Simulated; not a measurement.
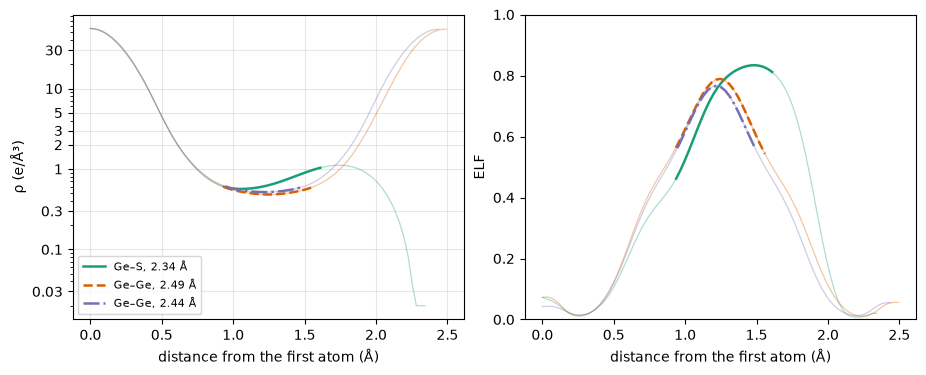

Figure 1: Ge4S. Valence pseudo-density and electron localisation function along straight lines between neighbouring atoms. Thin, pale parts lie inside the atomic spheres.

Space group Pmma; a generated structure, not necessarily the stable one.

These are results of an electronic-structure code, DFT PBE, scalar-relativistic, plane waves, PAW, not measurements.

Core electrons are frozen (PAW), and the valence fields are smoothed inside the atomic spheres.

```cif
data_structure
_symmetry_space_group_name_H-M 'P 1'
_symmetry_Int_Tables_number 1
_cell_length_a 3.8496
_cell_length_b 4.1068
_cell_length_c 16.0722
_cell_angle_alpha 90.000
_cell_angle_beta 90.000
_cell_angle_gamma 90.000
_cell_volume 254.09
loop_
_atom_site_label
_atom_site_type_symbol
_atom_site_fract_x
_atom_site_fract_y
_atom_site_fract_z
_atom_site_occupancy
Ge1 Ge 0.25000 0.00000 0.68310 1
Ge2 Ge 0.25000 0.50000 0.77112 1
Ge3 Ge 0.75000 0.00000 0.95332 1
Ge4 Ge 0.75000 0.50000 0.86436 1
Ge5 Ge 0.25000 0.00000 0.04668 1
Ge6 Ge 0.25000 0.50000 0.13564 1
Ge7 Ge 0.75000 0.00000 0.31690 1
Ge8 Ge 0.75000 0.50000 0.22888 1
S1 S 0.75000 0.00000 0.60019 1
S2 S 0.25000 0.00000 0.39981 1
```

### What can be read from the curves?

Ge–S (2.34 Å): ρ at the midpoint is about 0.59 e/Å³; the ELF peaks at about 0.85 in the valence shell of S, 0.8 Å from its nucleus, and is about 0.70 at the midpoint.
Ge–Ge (2.49 Å): the density is about 0.48 e/Å³ at the midpoint; the ELF peaks at about 0.80 between the atoms.
Ge–Ge (2.44 Å): ρ is about 0.52 e/Å³ halfway; the ELF peaks at about 0.75 between the atoms.

Timing: the PBE single point behind this (10 atoms in its input) took 3.7 min on one thread of Intel Xeon 6975P-C (Granite Rapids), with a peak memory of 2.1 GiB. Command: `dft run input.yaml --threads 1 --pin off --max-ram 2560MiB --backend cpu --events-out ev --progress --plain --runs-dir out`. The host was shared with other jobs. The program was a development build.
